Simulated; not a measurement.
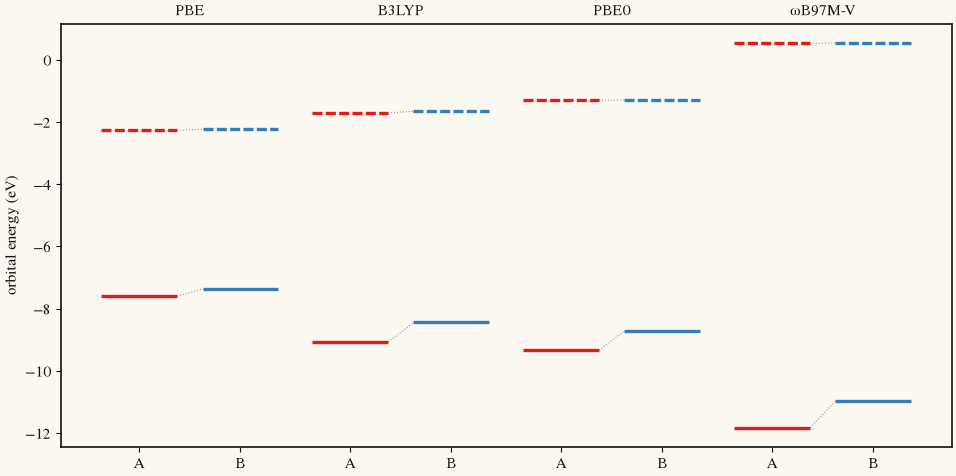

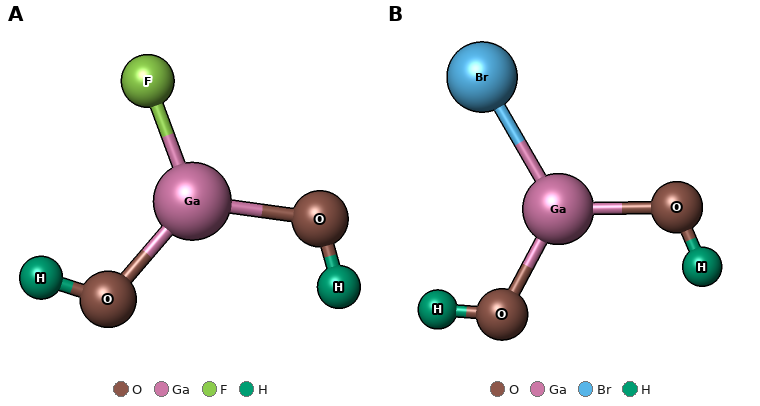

One change: A, GaH₂O₂F (SMILES [OH][Ga]([OH])[F]), becomes B, GaH₂O₂Br (SMILES [OH][Ga]([OH])[Br]). F on Ga is replaced by Br. HOMO (solid) and LUMO (dashed) computed in def2-TZVPP at PBE0-D4/def2-TZVP geometries, both minima by their frequencies, gas phase. Empty levels above zero depend strongly on the basis.

What does the change do to HOMO and LUMO?

PBE: the HOMO rises by 0.23 eV, the LUMO rises by 0.04 eV, and the separation goes from 5.33 to 5.14 eV. B3LYP: the HOMO rises by 0.63 eV, the LUMO rises by 0.05 eV, and the separation goes from 7.37 to 6.79 eV. PBE0: the HOMO rises by 0.62 eV, the LUMO hardly moves, and the separation goes from 8.04 to 7.43 eV. ωB97M-V: the HOMO rises by 0.86 eV, the LUMO rises by 0.02 eV, and the separation goes from 12.35 to 11.51 eV.

Do the functionals agree on the effect?

They agree on the direction for both levels; the HOMO shift lies between 0.23 and 0.86 eV and the LUMO shift between 0.00 and 0.05 eV, while the separations themselves differ by up to 7.0 eV between functionals.
